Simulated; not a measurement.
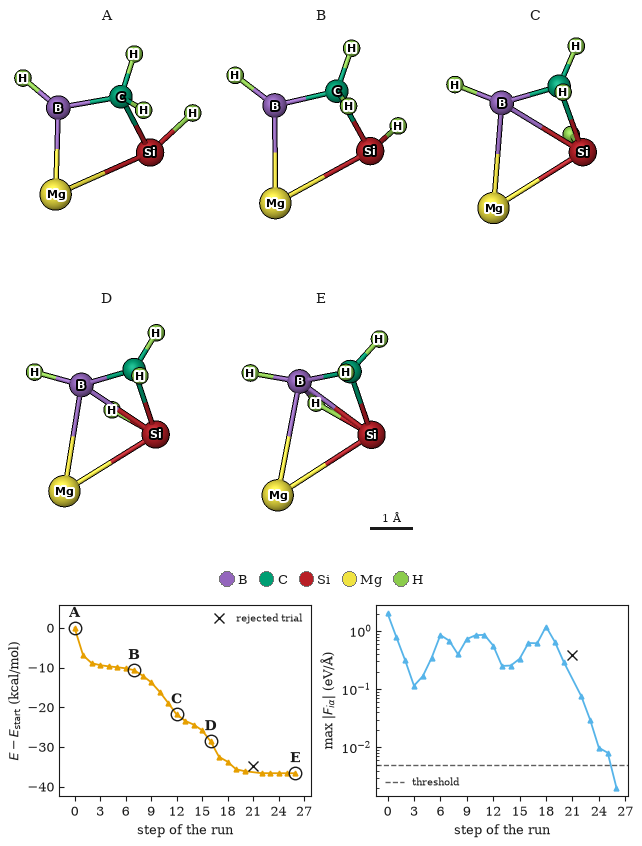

Frames of a relaxation of CH₄BMgSi (charge +1), marked on the history of the run. The picture is a ball-and-stick view, seen at a tilt.

Theory: RKS PBE0-D4/def2-TZVP. Settings: force threshold 0.005 eV/Å; at most 200 steps.

What happens along the run?

Answer. The largest move after the best rigid fit is that of an H atom, 2.17 Å. By element the largest moves are H 2.17 Å, B 0.96 Å, Mg 0.77 Å, Si 0.53 Å, C 0.49 Å. Among the contacts that change: B–H 3.750 → 1.316 Å, B–Mg 2.072 → 2.770 Å, B–Si 2.789 → 2.148 Å, H–Si 1.504 → 1.796 Å. New bonds form: B–H (3.75 → 1.32 Å). Bond angles that change, for instance: Mg–Si–H 161.6° → 71.2°, Mg–B–H 126.5° → 88.9°, C–Si–Mg 68.1° → 97.4°. The energy falls by 36.6 kcal/mol in 25 accepted moves (26 points after the start). Largest force component: 2 eV/Å at the start, 0.002 eV/Å at the end. The line search rejected the trial step at point 21 of the run. Cost: 110 s on 2 threads of Intel Xeon Platinum 8259CL @ 2.50GHz (shared host). From step 0 to 7: an H atom moves most (0.47 Å), energy −10.6 kcal/mol. From step 7 to 12: an H atom moves most (0.96 Å), energy −11.1 kcal/mol. From step 12 to 16: an H atom moves most (0.75 Å), energy −6.77 kcal/mol. From step 16 to 26: an H atom moves most (0.30 Å), energy −8.05 kcal/mol.
